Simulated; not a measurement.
## Electronic structure of C22H61O20Sn12 (charge +3) in real space

C22H61O20Sn12 (charge +3), 115 atoms.

Geometry: r2SCAN-D4/def2-SVP; core potentials replace the inner electrons of Sn.

The calculation used RKS PBE0-D4/def2-SVP.

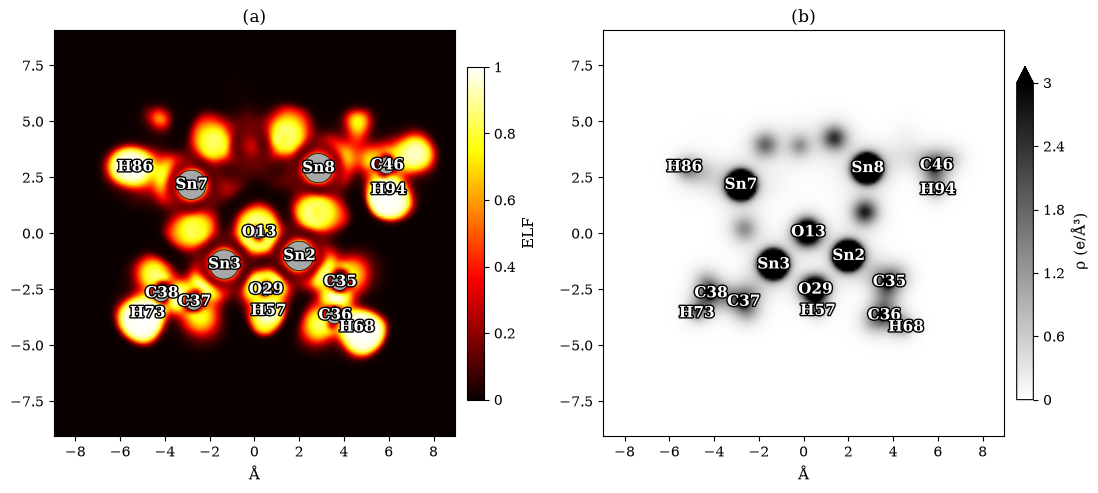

Figure 1. (a) ELF; (b) electron density on the plane of atoms O29, Sn2 and C35. Grey discs cover the atomic cores in the ELF map.

Read the bonding off the picture.

Answer.
- Atoms in the plane: Sn, O, C and H.
- C–C (1.52 Å): ρ is about 1.6 e/Å³ halfway; the ELF peaks at about 0.95 between the atoms; a covalent bond.
- C–Sn (2.15 Å): ρ at the midpoint is about 0.71 e/Å³; the ELF peaks at about 0.90 in the valence shell of C, 0.7 Å from its nucleus, and drops to about 0.25 between the two atoms.
- O–H (0.97 Å): ρ at the midpoint is about 3.6 e/Å³; the ELF climbs to about 1 towards the hydrogen, as it does in any bond to H (an ordinary covalent bond to hydrogen).
- Sn–O (2.11 Å): ρ at the midpoint is about 0.57 e/Å³; the ELF peaks at about 0.85 in the valence shell of O, 0.6 Å from its nucleus, and drops to about 0.15 between the two atoms.

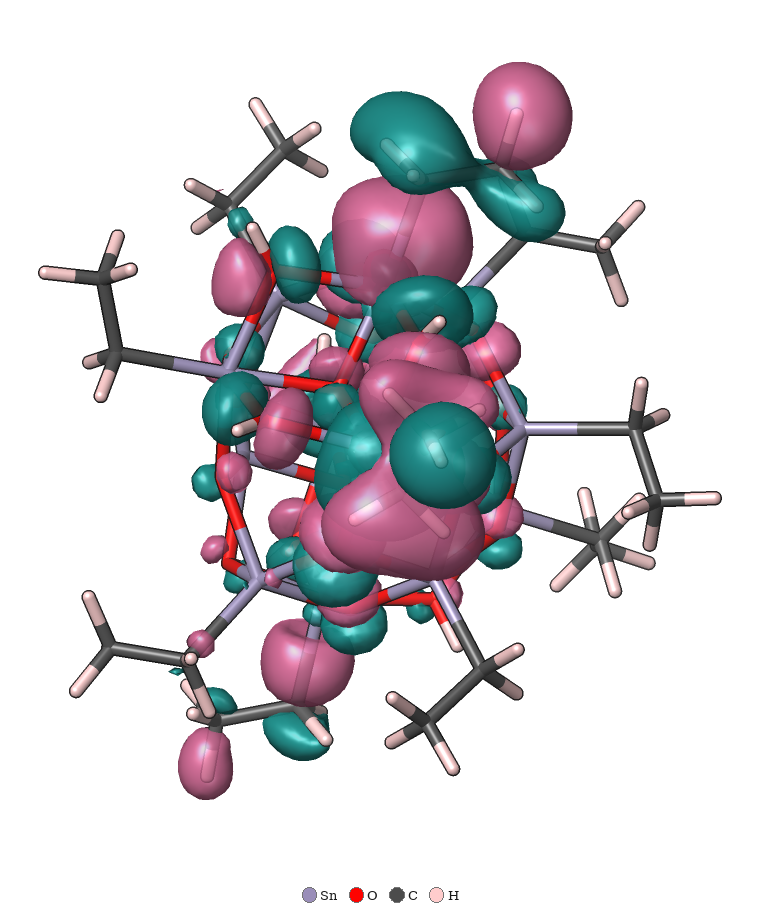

Figure 2. The HOMO at ±0.04 Å⁻³ᐟ² (teal and pink are the two phases), seen at an oblique angle.

Where does this orbital lie, and at what energy?

Answer. It lies mainly on C33 (about 15 %), C37 (about 10 %), Sn1 (about 10 %), O28 (about 10 %) and Sn3 (about 5 %). Its energy is −14.10 eV.

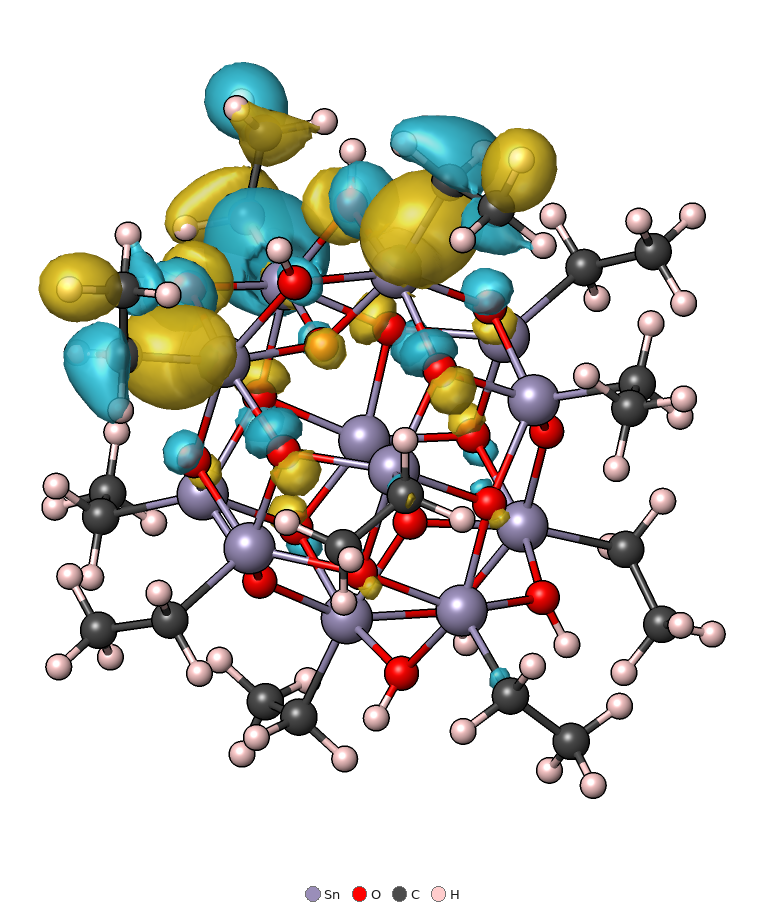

Figure 3. The HOMO−1 at ±0.08 Å⁻³ᐟ² (yellow and cyan are the two phases), seen at a tilt.

What is the character of this orbital?

Answer. No atom holds more than about 15 % of it (Hirshfeld); by element the shares are C 40 %, O 25 %, Sn 20 % and H 15 %. Its energy is −14.22 eV.

Run time: the PBE0-D4/def2-SVP single point behind this (115 atoms in its input) took 25 s of wall time on one NVIDIA H100 GPU, with 11 threads of AMD EPYC 7R13. The command was `dft run in.yaml --threads 11 --pin off --events-out ev --progress --plain --max-ram 174080MiB --backend cuda --devices 0, --max-vram 75GiB`. The host was shared, and the program was a development build.
